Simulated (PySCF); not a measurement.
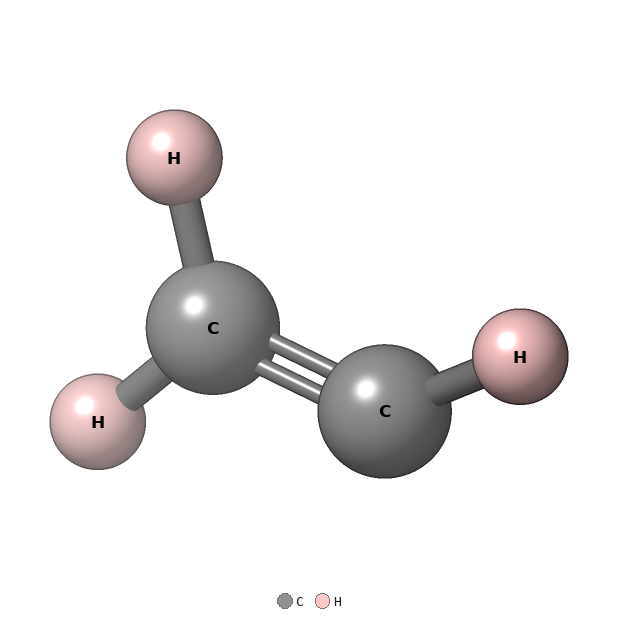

(Drawn from a calculation with PySCF.)

Orthographic view. Distant atoms are faded towards the background colour. The species has charge −1 and is a spin singlet. Geometry: a fixed input geometry, not necessarily a minimum.

Give the standard InChI.

InChI=1S/C2H3/c1-2/h1H,2H2/q-1
